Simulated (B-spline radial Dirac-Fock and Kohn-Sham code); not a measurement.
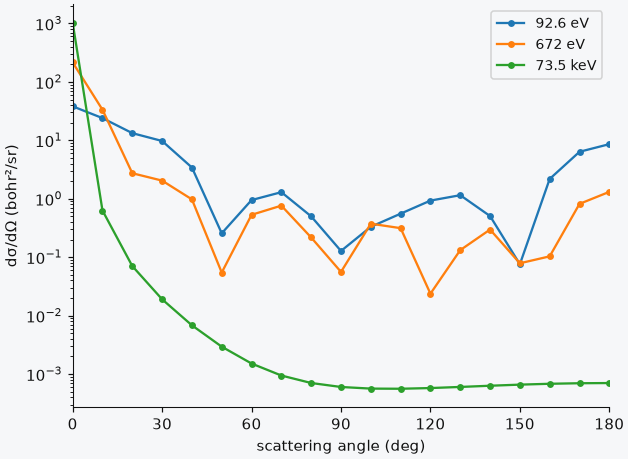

Differential cross section for elastic electron scattering against angle at 92.6 eV, 672 eV and 73.5 keV, computed at the marked angles. It refers to neutral oganesson. Method: Dirac partial waves in the static Dirac–Fock field with Furness–McCarthy exchange, no polarisation or absorption (computed with a radial B-spline solver).

At 92.6 eV the cross section is 38.2 bohr²/sr at 0°, 0.13 at 90° and 8.6 at 180°, with minima near 50°, 90° and 150°; the integral is 26.5 bohr². At 672 eV the cross section is 216 bohr²/sr at 0°, 0.056 at 90° and 1.3 at 180°, with minima near 50°, 90°, 120° and 150°; the integral is 16.6 bohr². At 73.5 keV the cross section is 1030 bohr²/sr at 0°, 6.0 × 10⁻⁴ at 90° and 7.0 × 10⁻⁴ at 180°, with a minimum near 110°; the integral is 1.57 bohr². The model is rough under about 200 eV.
